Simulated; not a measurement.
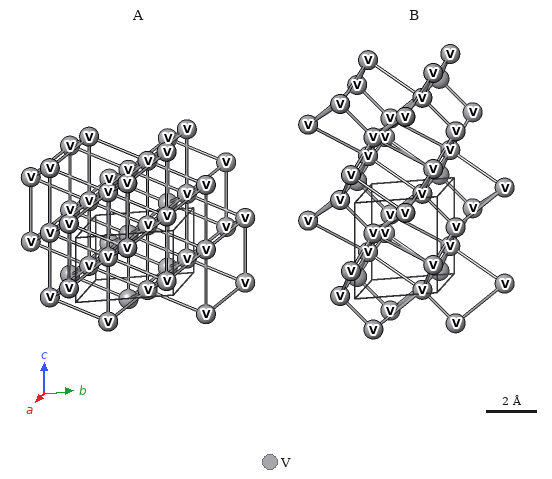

Two geometries of crystalline V (built on the trigonal selenium_152 type) (coarse preliminary run), drawn at one scale. One is the start of a relaxation, the other its converged end. A ball-and-stick model of the cell of the calculation, repeated 1 × 1 × 2 with one cell outlined, seen slightly off an axis.

Computed with DFT PBE, scalar-relativistic, plane waves, PAW. Settings: plane-wave cutoff 420 eV; k-point mesh 6 × 6 × 4; occupations gaussian; smearing width 0.1 eV; no spin polarisation; cell and atoms relaxed; force threshold 0.04 eV/Å; at most 70 steps.

Which one is relaxed?

Structure A is the relaxed one. Case: trigonal selenium type (P3_121, No. 152). The energy falls by 4.827 eV per cell of the calculation in 11 accepted moves (13 points after the start). Largest force component: 4 eV/Å at the start, 0.00064 eV/Å at the end. Pressure: 19.64 GPa at the start and −0.05 GPa at the end. The SCF was repeated twice at an unchanged geometry on a basis and grid sized afresh for the cell, which shifted the energy by 92.0 meV per cell of the calculation at most. The largest moves relative to the cell, 0.45 Å, are those of V atoms. Cell: a = b 3.509 → 4.169 Å (+18.8 %), c 3.981 → 2.679 Å (−32.7 %). Volume −5.0 %. Near-neighbour distances that change, for instance: V–V 3.981 → 2.679 Å, V–V 1.907 → 2.567 Å, V–V 3.593 → 2.997 Å, V–V 2.761 → 2.567 Å. Among the angles between lasting bonds that change: V–V–V 103.1° → 71.4°, V–V–V 78.9° → 108.6°, V–V–V 99.0° → 71.4°. The space group (tolerance 0.01 Å) goes from P3_121 (No. 152) to R-3m (No. 166).

Limits of the set-up: the k-point mesh is coarse for a cell with partly filled bands.

Cost: the PBE cell relaxation behind this (3 atoms in its input) needed 1.7 min (wall time) on one thread (processor not recorded). The program was a development build.
